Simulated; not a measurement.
NaH12BrO6: molecular dynamics (part 1 of 5)

- system: NaH12BrO6 (disordered cell, 20 atoms in the cell)
- method: DFT PBE-D3(BJ), scalar-relativistic, plane waves, PAW, no spin polarisation

It belongs to a series of runs on one base structure; here: dynamics from the start. Figures and captions count atoms from 1; the log counts them from 0 in places.

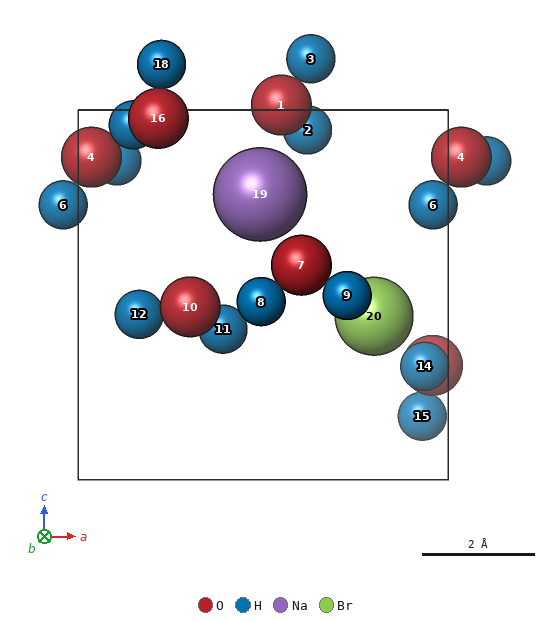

**Figure 1.** The starting structure (spheres-only view of the cell of the calculation, along the b axis; atoms are numbered from 1 in the order of the input).

The input:
```yaml
accuracy: low
crystal:
  lattice:
    - [6.628223, 0.0, 0.0]
    - [0.0, 6.628223, 0.0]
    - [0.0, 0.0, 6.628223]
  atoms:
    - { symbol: O, position: [0.54885778, 0.30607484, 0.0133285] }
    - { symbol: H, position: [0.61953323, 0.4159512, -0.05399648] }
    - { symbol: H, position: [0.62868854, 0.28823151, 0.13840851] }
    - { symbol: O, position: [0.0354699, 0.30798982, 0.87243186] }
    - { symbol: H, position: [0.10422762, 0.43707331, 0.86238173] }
    - { symbol: H, position: [-0.04092259, 0.29917258, 0.74352123] }
    - { symbol: O, position: [0.60307012, 0.78485069, 0.58037589] }
    - { symbol: H, position: [0.49440642, 0.79025854, 0.48196761] }
    - { symbol: H, position: [0.72687018, 0.77394587, 0.49840851] }
    - { symbol: O, position: [0.30250459, 0.10040087, 0.46768301] }
    - { symbol: H, position: [0.39106016, 0.20214192, 0.40745046] }
    - { symbol: H, position: [0.1647645, 0.15082363, 0.44745259] }
    - { symbol: O, position: [0.95763405, 0.7396493, 0.30954355] }
    - { symbol: H, position: [0.93645991, 0.59268461, 0.30691409] }
    - { symbol: H, position: [0.92995548, 0.78465195, 0.17208927] }
    - { symbol: O, position: [0.21632935, 0.94815071, 0.9773875] }
    - { symbol: H, position: [0.14848031, 1.08101296, 0.95971463] }
    - { symbol: H, position: [0.2248281, 0.93040878, 1.12316403] }
    - { symbol: Na, position: [0.49126698, 1.05367489, 0.77163434] }
    - { symbol: Br, position: [0.79954567, 0.29426642, 0.44240428] }
basis:
  ecutwfc: 420.0
kpoints:
  mp_grid: { grid: [1, 1, 1] }
hamiltonian:
  xc: pbe
  dispersion: d3bj
scf:
  occupations: { method: fermi_dirac, width: 0.05 }
  lower_state_search: "off"
md:
  timestep: 0.5
  n_steps: 300
  ensemble: nvt_langevin
  temperature: 700.0
  initial_velocities: maxwell_boltzmann
  seed: 926643
  friction: 0.02
```

Launched with:
```bash
dft run input.yaml --threads 1 --pin off --max-ram 3072MiB --backend cpu --events-out ev --progress --plain --runs-dir out
```

What the program printed:
```
Warning: md: disabling space-group detection — thermal motion breaks the input geometry's symmetry, so no spatial operation reduces the k-mesh or symmetrises the density; time reversal is kept, so that k and −k are solved as one point where they differ and the mesh holds both, and exact exchange and, on two spinor components, a DFT+U term hold to it where the run has them: on two components no moment then forms, and a state that bears one, which a typed moment (crystal.atoms[].spin; refused beside efield: under a hybrid functional) reaches, can lie lower, under hf by electronvolts; crystal.symmetry.detect: false (a key that needs symmetry detection or time reversal refuses this as the deck is read) with time_reversal: false beside it drops time reversal too
Engine: dft, x86_64-unknown-linux-gnu
Pseudopotentials: kind: paw
Pseudopotential: O, paw, valence charge 6, recommended cutoff 420 eV (normal), O.paw
Pseudopotential: H, paw, valence charge 1, recommended cutoff 420 eV (normal), H.paw
Pseudopotential: Na, paw, valence charge 9, recommended cutoff 420 eV (normal), Na.paw
Pseudopotential: Br, paw, valence charge 7, recommended cutoff 420 eV (normal), Br.paw
Functional definition: PBE
  parameter kappa = 0.804
  parameter beta = 0.06672455060314922
  exchange = pbe_x(kappa = kappa, mu = beta*pi^2/3)
  correlation = pbe_c(beta = beta)
Crystal: 20 atoms, lattice volume = 291.200 Å³
Basis set: ecut = 420 eV, 5695 PW (Γ), exchange–correlation on 90×90×90 points (8 copies of the dense FFT grid, shifted against one another)
Bands: 52, of which v1, the nominal top of the filled ones, is band 32 counted from 1 (31 counted from 0)
Symmetry: 1 space group operations
k-points: 1
Non-local potential: O, projectors of the file, l = 0: 2, l = 1: 2, l = 2: 1
Non-local potential: H, projectors of the file, l = 0: 2, l = 1: 1
Non-local potential: Na, projectors of the file, l = 0: 3, l = 1: 2, l = 2: 1
Non-local potential: Br, projectors of the file, l = 0: 2, l = 1: 2, l = 2: 2
PAW form: soft (Blöchl's): semilocal exchange-correlation on the pseudo side does not see the compensation charge
PAW one-centre angular grid: O, 110 points (default); XC on 64 Gauss nodes
PAW one-centre angular grid: H, 110 points (default); XC on 64 Gauss nodes
PAW one-centre angular grid: Na, 110 points (default); XC on 64 Gauss nodes
PAW one-centre angular grid: Br, 110 points (default); XC on 64 Gauss nodes
Initial density: superposition of atomic densities (neutral atoms: chi_scale 0, normalization atom), corrected by the library's trained network
Initial wavefunctions: pseudopotential atomic-orbital guess
Functional: x = pbe(κ = 0.804, μ = 0.2195149727645171), c = pbe(β = 0.06672455060314922)
SCF iter   1: F=—  HF=-7870.537883 eV  |F-HF|=—  |Δ(HF+E_count)|=         —  Δρ=2.82e-3  dr2=2.60e-2  ethr=1.77e-3  ⟨swp⟩=6.0  Hψ=236  notcnv=0  defer=12
preconditioner: auto → Resta (q_TF=auto, 2.119 Å⁻¹)  ε∞=2.0  [insulator: Δε(μ)=3.530 eV  Ē_g=15.996 eV  σ=0.050 eV  W_gap=1.00  n_scr=32 (ndim 8)  ℏωp=16.3 eV  f_vac=0.324  D(μ)=0.00/eV (n_scr^D=0)  ε∞_Penn≈2.0]
SCF iter   2: F=—  HF=-7870.526476 eV  |F-HF|=—  |Δ(HF+E_count)|=   1.14e-2  Δρ=1.29e-3  dr2=4.30e-3  ethr=4.06e-5  ⟨swp⟩=2.0  Hψ=86  notcnv=0  defer=15
SCF iter   3: F=—  HF=-7870.524722 eV  |F-HF|=—  |Δ(HF+E_count)|=   1.75e-3  Δρ=4.90e-4  dr2=1.11e-3  ethr=6.72e-6  ⟨swp⟩=2.0  Hψ=63  notcnv=0  defer=15
SCF iter   4: F=—  HF=-7870.524291 eV  |F-HF|=—  |Δ(HF+E_count)|=   4.31e-4  Δρ=1.40e-4  dr2=6.85e-5  ethr=1.74e-6  ⟨swp⟩=2.0  Hψ=63  notcnv=0  defer=15
SCF iter   5: F=—  HF=-7870.524204 eV  |F-HF|=—  |Δ(HF+E_count)|=   8.63e-5  Δρ=4.64e-5  dr2=5.39e-6  ethr=1.07e-7  ⟨swp⟩=2.0  Hψ=58  notcnv=0  defer=15
SCF iter   6: F=—  HF=-7870.524215 eV  |F-HF|=—  |Δ(HF+E_count)|=   1.10e-5  Δρ=2.84e-5  dr2=1.68e-6  ethr=8.42e-9  ⟨swp⟩=3.0  Hψ=66  notcnv=0  defer=15
SCF iter   7: F=—  HF=-7870.524215 eV  |F-HF|=—  |Δ(HF+E_count)|=   4.09e-7  Δρ=6.06e-6  dr2=9.08e-8  ethr=2.62e-9  ⟨swp⟩=3.0  Hψ=63  notcnv=0  defer=15
SCF iter   8: F=-7870.524215 eV  HF=-7870.524215 eV  |F-HF|=8.39e-10  |Δ(HF+E_count)|=   1.14e-8  Δρ=1.21e-6  dr2=4.50e-9  ethr=3.13e-11  ⟨swp⟩=5.0  Hψ=167  notcnv=0
SCF 1 converged in 8 iterations: F = -7870.524215 eV  dr2 = 4.50e-9
  greatest PAW one-centre occupation: 0.999 electrons in one spin orbital (limit 2), on the Na atom at site 18 (counted from 0), in its partial waves of l = 0
md step     0: t =     0.00 fs  T =   665.0 K  F+E_penalty+E_count = -7870.52421494 eV  E_kin = 1.719158 eV  (8 SCF iters)
Initial density: handed on by an earlier stage of this run
Initial wavefunctions: those handed on with the density
iter 1 solved again at ethr=2.96e-5 eV; its pass at ethr=3.10e-3 eV (dr2=1.89e-2 eV) is discarded
SCF iter   1: F=—  HF=-7870.466534 eV  |F-HF|=—  |Δ(HF+E_count)|=         —  Δρ=3.77e-3  dr2=1.99e-2  ethr=2.96e-5  ⟨swp⟩=6.0  Hψ=244  notcnv=0
preconditioner: auto → Resta (q_TF=auto, 2.119 Å⁻¹)  ε∞=2.0  [insulator: Δε(μ)=3.461 eV  Ē_g=15.900 eV  σ=0.050 eV  W_gap=1.00  n_scr=32 (ndim 8)  ℏωp=16.3 eV  f_vac=0.326  D(μ)=0.00/eV (n_scr^D=0)  ε∞_Penn≈2.0]
SCF iter   2: F=—  HF=-7870.463107 eV  |F-HF|=—  |Δ(HF+E_count)|=   3.43e-3  Δρ=1.60e-3  dr2=2.77e-3  ethr=2.96e-5  ⟨swp⟩=2.0  Hψ=91  notcnv=0
SCF iter   3: F=—  HF=-7870.462971 eV  |F-HF|=—  |Δ(HF+E_count)|=   1.36e-4  Δρ=7.27e-4  dr2=5.78e-4  ethr=4.32e-6  ⟨swp⟩=2.0  Hψ=70  notcnv=0
SCF iter   4: F=—  HF=-7870.463051 eV  |F-HF|=—  |Δ(HF+E_count)|=   7.95e-5  Δρ=8.45e-5  dr2=2.31e-5  ethr=9.04e-7  ⟨swp⟩=2.0  Hψ=70  notcnv=0
SCF iter   5: F=—  HF=-7870.462969 eV  |F-HF|=—  |Δ(HF+E_count)|=   8.21e-5  Δρ=6.22e-5  dr2=8.89e-6  ethr=3.60e-8  ⟨swp⟩=2.0  Hψ=80  notcnv=0
SCF iter   6: F=—  HF=-7870.462973 eV  |F-HF|=—  |Δ(HF+E_count)|=   4.13e-6  Δρ=1.35e-5  dr2=4.76e-7  ethr=1.39e-8  ⟨swp⟩=2.0  Hψ=76  notcnv=0
SCF iter   7: F=—  HF=-7870.462973 eV  |F-HF|=—  |Δ(HF+E_count)|=   1.39e-7  Δρ=2.59e-6  dr2=2.01e-8  ethr=7.44e-10  ⟨swp⟩=2.0  Hψ=73  notcnv=0
SCF iter   8: F=-7870.462973 eV  HF=-7870.462973 eV  |F-HF|=3.05e-9  |Δ(HF+E_count)|=   7.89e-9  Δρ=1.43e-6  dr2=4.68e-9  ethr=3.13e-11  ⟨swp⟩=5.0  Hψ=143  notcnv=0
SCF 2 converged in 8 iterations: F = -7870.462973 eV  dr2 = 4.68e-9
md step     1: t =     0.50 fs  T =   634.8 K  F+E_penalty+E_count = -7870.46297295 eV  E_kin = 1.640975 eV  (8 SCF iters)
[... from here on the SCF iterations and repeated set-up lines of each step are left out, up to the last step ...]
md step     2: t =     1.00 fs  T =   581.8 K  F+E_penalty+E_count = -7870.32610552 eV  E_kin = 1.503976 eV  (7 SCF iters)
md step     3: t =     1.50 fs  T =   520.3 K  F+E_penalty+E_count = -7870.17211791 eV  E_kin = 1.344961 eV  (7 SCF iters)
md step     4: t =     2.00 fs  T =   462.4 K  F+E_penalty+E_count = -7870.04840511 eV  E_kin = 1.195272 eV  (7 SCF iters)
md step     5: t =     2.50 fs  T =   421.1 K  F+E_penalty+E_count = -7869.97571004 eV  E_kin = 1.088621 eV  (6 SCF iters)
md step     6: t =     3.00 fs  T =   399.6 K  F+E_penalty+E_count = -7869.96153674 eV  E_kin = 1.033078 eV  (6 SCF iters)
md step     7: t =     3.50 fs  T =   444.5 K  F+E_penalty+E_count = -7870.00516569 eV  E_kin = 1.149163 eV  (6 SCF iters)
md step     8: t =     4.00 fs  T =   479.3 K  F+E_penalty+E_count = -7870.09073515 eV  E_kin = 1.239164 eV  (6 SCF iters)
md step     9: t =     4.50 fs  T =   510.3 K  F+E_penalty+E_count = -7870.19178293 eV  E_kin = 1.319158 eV  (6 SCF iters)
md step    10: t =     5.00 fs  T =   516.8 K  F+E_penalty+E_count = -7870.27555454 eV  E_kin = 1.336108 eV  (7 SCF iters)
md step    11: t =     5.50 fs  T =   525.8 K  F+E_penalty+E_count = -7870.31804311 eV  E_kin = 1.359384 eV  (6 SCF iters)
md step    12: t =     6.00 fs  T =   514.3 K  F+E_penalty+E_count = -7870.30382613 eV  E_kin = 1.329440 eV  (6 SCF iters)
md step    13: t =     6.50 fs  T =   483.4 K  F+E_penalty+E_count = -7870.22880606 eV  E_kin = 1.249710 eV  (6 SCF iters)
md step    14: t =     7.00 fs  T =   448.9 K  F+E_penalty+E_count = -7870.10413726 eV  E_kin = 1.160378 eV  (6 SCF iters)
md step    15: t =     7.50 fs  T =   418.4 K  F+E_penalty+E_count = -7869.97801595 eV  E_kin = 1.081549 eV  (6 SCF iters)
md step    16: t =     8.00 fs  T =   405.1 K  F+E_penalty+E_count = -7869.93926998 eV  E_kin = 1.047316 eV  (7 SCF iters)
md step    17: t =     8.50 fs  T =   427.2 K  F+E_penalty+E_count = -7870.02199697 eV  E_kin = 1.104403 eV  (7 SCF iters)
md step    18: t =     9.00 fs  T =   490.6 K  F+E_penalty+E_count = -7870.14537033 eV  E_kin = 1.268361 eV  (6 SCF iters)
md step    19: t =     9.50 fs  T =   553.5 K  F+E_penalty+E_count = -7870.22544224 eV  E_kin = 1.430979 eV  (6 SCF iters)
md step    20: t =    10.00 fs  T =   552.8 K  F+E_penalty+E_count = -7870.22002264 eV  E_kin = 1.428980 eV  (8 SCF iters)
md step    21: t =    10.50 fs  T =   539.4 K  F+E_penalty+E_count = -7870.13220814 eV  E_kin = 1.394435 eV  (6 SCF iters)
md step    22: t =    11.00 fs  T =   507.4 K  F+E_penalty+E_count = -7870.00828409 eV  E_kin = 1.311817 eV  (6 SCF iters)
md step    23: t =    11.50 fs  T =   496.9 K  F+E_penalty+E_count = -7869.89396480 eV  E_kin = 1.284556 eV  (6 SCF iters)
md step    24: t =    12.00 fs  T =   446.9 K  F+E_penalty+E_count = -7869.80493269 eV  E_kin = 1.155260 eV  (6 SCF iters)
md step    25: t =    12.50 fs  T =   430.6 K  F+E_penalty+E_count = -7869.75197672 eV  E_kin = 1.113151 eV  (6 SCF iters)
md step    26: t =    13.00 fs  T =   458.9 K  F+E_penalty+E_count = -7869.73427215 eV  E_kin = 1.186388 eV  (6 SCF iters)
md step    27: t =    13.50 fs  T =   492.0 K  F+E_penalty+E_count = -7869.73476129 eV  E_kin = 1.271789 eV  (6 SCF iters)
md step    28: t =    14.00 fs  T =   501.5 K  F+E_penalty+E_count = -7869.75119820 eV  E_kin = 1.296389 eV  (6 SCF iters)
md step    29: t =    14.50 fs  T =   546.9 K  F+E_penalty+E_count = -7869.79645666 eV  E_kin = 1.413876 eV  (6 SCF iters)
md step    30: t =    15.00 fs  T =   595.9 K  F+E_penalty+E_count = -7869.86567286 eV  E_kin = 1.540562 eV  (7 SCF iters)
md step    31: t =    15.50 fs  T =   632.7 K  F+E_penalty+E_count = -7869.93919843 eV  E_kin = 1.635529 eV  (6 SCF iters)
md step    32: t =    16.00 fs  T =   666.7 K  F+E_penalty+E_count = -7869.98342849 eV  E_kin = 1.723496 eV  (7 SCF iters)
md step    33: t =    16.50 fs  T =   615.3 K  F+E_penalty+E_count = -7869.95266649 eV  E_kin = 1.590684 eV  (6 SCF iters)
md step    34: t =    17.00 fs  T =   545.7 K  F+E_penalty+E_count = -7869.84803309 eV  E_kin = 1.410849 eV  (6 SCF iters)
md step    35: t =    17.50 fs  T =   551.9 K  F+E_penalty+E_count = -7869.72445835 eV  E_kin = 1.426713 eV  (6 SCF iters)
md step    36: t =    18.00 fs  T =   539.1 K  F+E_penalty+E_count = -7869.66386206 eV  E_kin = 1.393555 eV  (7 SCF iters)
md step    37: t =    18.50 fs  T =   589.2 K  F+E_penalty+E_count = -7869.70231491 eV  E_kin = 1.523106 eV  (6 SCF iters)
md step    38: t =    19.00 fs  T =   637.9 K  F+E_penalty+E_count = -7869.78810010 eV  E_kin = 1.649202 eV  (7 SCF iters)
md step    39: t =    19.50 fs  T =   664.5 K  F+E_penalty+E_count = -7869.85074677 eV  E_kin = 1.717936 eV  (6 SCF iters)
md step    40: t =    20.00 fs  T =   676.1 K  F+E_penalty+E_count = -7869.85456614 eV  E_kin = 1.747798 eV  (8 SCF iters)
md step    41: t =    20.50 fs  T =   642.4 K  F+E_penalty+E_count = -7869.81696788 eV  E_kin = 1.660650 eV  (6 SCF iters)
md step    42: t =    21.00 fs  T =   641.1 K  F+E_penalty+E_count = -7869.76402887 eV  E_kin = 1.657274 eV  (6 SCF iters)
md step    43: t =    21.50 fs  T =   621.2 K  F+E_penalty+E_count = -7869.69361639 eV  E_kin = 1.605809 eV  (6 SCF iters)
md step    44: t =    22.00 fs  T =   607.9 K  F+E_penalty+E_count = -7869.60733118 eV  E_kin = 1.571619 eV  (6 SCF iters)
md step    45: t =    22.50 fs  T =   583.4 K  F+E_penalty+E_count = -7869.52026989 eV  E_kin = 1.508122 eV  (6 SCF iters)
md step    46: t =    23.00 fs  T =   493.6 K  F+E_penalty+E_count = -7869.45159309 eV  E_kin = 1.276086 eV  (6 SCF iters)
md step    47: t =    23.50 fs  T =   504.5 K  F+E_penalty+E_count = -7869.44392598 eV  E_kin = 1.304194 eV  (6 SCF iters)
md step    48: t =    24.00 fs  T =   558.0 K  F+E_penalty+E_count = -7869.51974166 eV  E_kin = 1.442542 eV  (6 SCF iters)
md step    49: t =    24.50 fs  T =   625.3 K  F+E_penalty+E_count = -7869.65049707 eV  E_kin = 1.616599 eV  (6 SCF iters)
md step    50: t =    25.00 fs  T =   626.8 K  F+E_penalty+E_count = -7869.78077415 eV  E_kin = 1.620449 eV  (8 SCF iters)
md step    51: t =    25.50 fs  T =   628.0 K  F+E_penalty+E_count = -7869.86404103 eV  E_kin = 1.623443 eV  (6 SCF iters)
md step    52: t =    26.00 fs  T =   641.7 K  F+E_penalty+E_count = -7869.86126054 eV  E_kin = 1.659042 eV  (6 SCF iters)
md step    53: t =    26.50 fs  T =   603.7 K  F+E_penalty+E_count = -7869.75104298 eV  E_kin = 1.560767 eV  (6 SCF iters)
md step    54: t =    27.00 fs  T =   549.4 K  F+E_penalty+E_count = -7869.56019886 eV  E_kin = 1.420282 eV  (6 SCF iters)
md step    55: t =    27.50 fs  T =   461.8 K  F+E_penalty+E_count = -7869.37670911 eV  E_kin = 1.193816 eV  (6 SCF iters)
md step    56: t =    28.00 fs  T =   428.2 K  F+E_penalty+E_count = -7869.29398621 eV  E_kin = 1.107032 eV  (7 SCF iters)
md step    57: t =    28.50 fs  T =   445.0 K  F+E_penalty+E_count = -7869.35323144 eV  E_kin = 1.150458 eV  (6 SCF iters)
md step    58: t =    29.00 fs  T =   505.7 K  F+E_penalty+E_count = -7869.48740552 eV  E_kin = 1.307265 eV  (7 SCF iters)
md step    59: t =    29.50 fs  T =   551.1 K  F+E_penalty+E_count = -7869.60058041 eV  E_kin = 1.424788 eV  (6 SCF iters)
md step    60: t =    30.00 fs  T =   596.0 K  F+E_penalty+E_count = -7869.65764261 eV  E_kin = 1.540890 eV  (8 SCF iters)
md step    61: t =    30.50 fs  T =   608.7 K  F+E_penalty+E_count = -7869.64264960 eV  E_kin = 1.573658 eV  (6 SCF iters)
md step    62: t =    31.00 fs  T =   589.5 K  F+E_penalty+E_count = -7869.57241057 eV  E_kin = 1.524053 eV  (6 SCF iters)
md step    63: t =    31.50 fs  T =   554.3 K  F+E_penalty+E_count = -7869.47277885 eV  E_kin = 1.433012 eV  (6 SCF iters)
md step    64: t =    32.00 fs  T =   506.6 K  F+E_penalty+E_count = -7869.36589754 eV  E_kin = 1.309607 eV  (6 SCF iters)
md step    65: t =    32.50 fs  T =   488.8 K  F+E_penalty+E_count = -7869.28338799 eV  E_kin = 1.263526 eV  (6 SCF iters)
md step    66: t =    33.00 fs  T =   463.1 K  F+E_penalty+E_count = -7869.25735890 eV  E_kin = 1.197084 eV  (6 SCF iters)
md step    67: t =    33.50 fs  T =   516.3 K  F+E_penalty+E_count = -7869.30881493 eV  E_kin = 1.334799 eV  (6 SCF iters)
md step    68: t =    34.00 fs  T =   554.9 K  F+E_penalty+E_count = -7869.40908152 eV  E_kin = 1.434403 eV  (6 SCF iters)
md step    69: t =    34.50 fs  T =   604.0 K  F+E_penalty+E_count = -7869.51342531 eV  E_kin = 1.561397 eV  (6 SCF iters)
md step    70: t =    35.00 fs  T =   645.8 K  F+E_penalty+E_count = -7869.56895324 eV  E_kin = 1.669593 eV  (8 SCF iters)
md step    71: t =    35.50 fs  T =   600.1 K  F+E_penalty+E_count = -7869.52937131 eV  E_kin = 1.551384 eV  (7 SCF iters)
md step    72: t =    36.00 fs  T =   588.9 K  F+E_penalty+E_count = -7869.40070820 eV  E_kin = 1.522552 eV  (6 SCF iters)
md step    73: t =    36.50 fs  T =   541.0 K  F+E_penalty+E_count = -7869.24159738 eV  E_kin = 1.398570 eV  (6 SCF iters)
md step    74: t =    37.00 fs  T =   526.7 K  F+E_penalty+E_count = -7869.13724037 eV  E_kin = 1.361541 eV  (6 SCF iters)
md step    75: t =    37.50 fs  T =   515.0 K  F+E_penalty+E_count = -7869.13797859 eV  E_kin = 1.331475 eV  (6 SCF iters)
md step    76: t =    38.00 fs  T =   551.6 K  F+E_penalty+E_count = -7869.22696441 eV  E_kin = 1.426079 eV  (6 SCF iters)
md step    77: t =    38.50 fs  T =   609.5 K  F+E_penalty+E_count = -7869.32710377 eV  E_kin = 1.575795 eV  (6 SCF iters)
SCF 300 converged in 6 iterations: F = -7869.012303 eV  dr2 = 1.67e-8
md step   299: t =   149.50 fs  T =   566.2 K  F+E_penalty+E_count = -7869.01230303 eV  E_kin = 1.463777 eV  (6 SCF iters)
iter 1 solved again at ethr=1.81e-5 eV; its pass at ethr=3.10e-3 eV (dr2=1.16e-2 eV) is discarded
SCF iter   1: F=—  HF=-7869.028997 eV  |F-HF|=—  |Δ(HF+E_count)|=         —  Δρ=2.85e-3  dr2=1.09e-2  ethr=1.81e-5  ⟨swp⟩=4.0  Hψ=273  notcnv=0
preconditioner: auto → Resta (q_TF=auto, 2.119 Å⁻¹)  ε∞=2.0  [insulator: Δε(μ)=3.669 eV  Ē_g=17.173 eV  σ=0.050 eV  W_gap=1.00  n_scr=32 (ndim 8)  ℏωp=17.1 eV  f_vac=0.333  D(μ)=0.00/eV (n_scr^D=0)  ε∞_Penn≈2.0]
SCF iter   2: F=—  HF=-7869.027062 eV  |F-HF|=—  |Δ(HF+E_count)|=   1.93e-3  Δρ=1.24e-3  dr2=1.57e-3  ethr=1.71e-5  ⟨swp⟩=2.0  Hψ=72  notcnv=0
SCF iter   3: F=—  HF=-7869.026980 eV  |F-HF|=—  |Δ(HF+E_count)|=   8.18e-5  Δρ=5.66e-4  dr2=2.96e-4  ethr=2.46e-6  ⟨swp⟩=2.0  Hψ=72  notcnv=0
SCF iter   4: F=—  HF=-7869.027030 eV  |F-HF|=—  |Δ(HF+E_count)|=   5.02e-5  Δρ=7.17e-5  dr2=1.01e-5  ethr=4.62e-7  ⟨swp⟩=3.0  Hψ=74  notcnv=0
SCF iter   5: F=—  HF=-7869.027056 eV  |F-HF|=—  |Δ(HF+E_count)|=   2.59e-5  Δρ=3.93e-5  dr2=3.57e-6  ethr=1.59e-8  ⟨swp⟩=2.0  Hψ=80  notcnv=0
SCF iter   6: F=—  HF=-7869.027056 eV  |F-HF|=—  |Δ(HF+E_count)|=   4.85e-7  Δρ=8.60e-6  dr2=2.02e-7  ethr=5.58e-9  ⟨swp⟩=2.0  Hψ=77  notcnv=0
SCF iter   7: F=-7869.027056 eV  HF=-7869.027056 eV  |F-HF|=1.39e-9  |Δ(HF+E_count)|=   1.17e-7  Δρ=2.14e-6  dr2=1.21e-8  ethr=3.13e-11  ⟨swp⟩=4.0  Hψ=192  notcnv=0
SCF 301 converged in 7 iterations: F = -7869.027056 eV  dr2 = 1.21e-8
md step   300: t =   150.00 fs  T =   584.8 K  F+E_penalty+E_count = -7869.02705582 eV  E_kin = 1.511737 eV  (7 SCF iters)
```

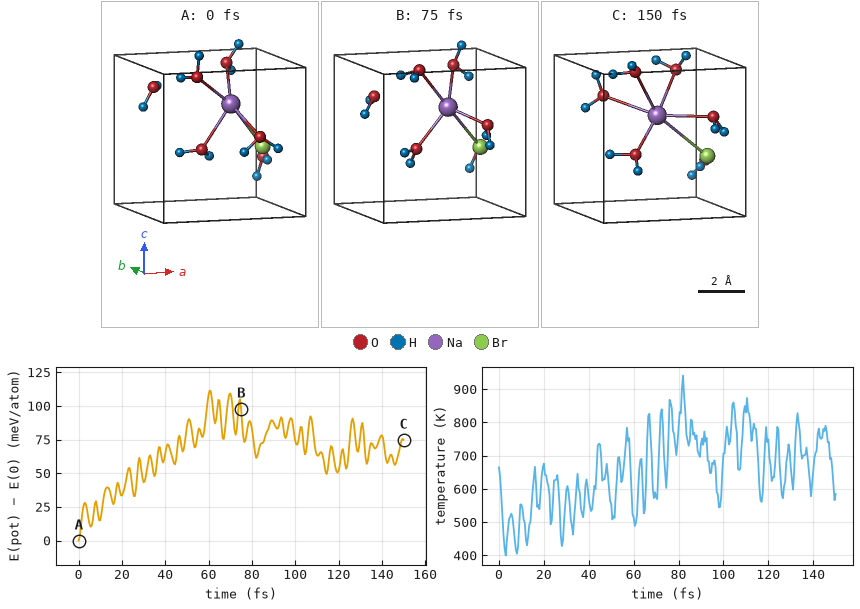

**Figure 2.** Frames of the molecular dynamics (ball-and-stick, simulation cell, seen slightly off an axis) above the curves, on which the letters mark them. The trajectory kept here has 301 frames over 150 fs. The temperature starts at 665 K, ranges from 400 to 941 K and averages 722 K over the second half. The potential energy ends 74.9 meV/atom above its first value. With the common drift removed, the root-mean-square displacement is 1.07 Å, and H11 has moved furthest (2.13 Å).

The PBE-D3(BJ) dynamics run behind this (20 atoms in its input) took 2.4 min (wall time) on one thread of AMD EPYC 9B45 (Zen 5), with a peak memory of 0.43 GiB. The host was shared, so the time is rough. The program was a development build.
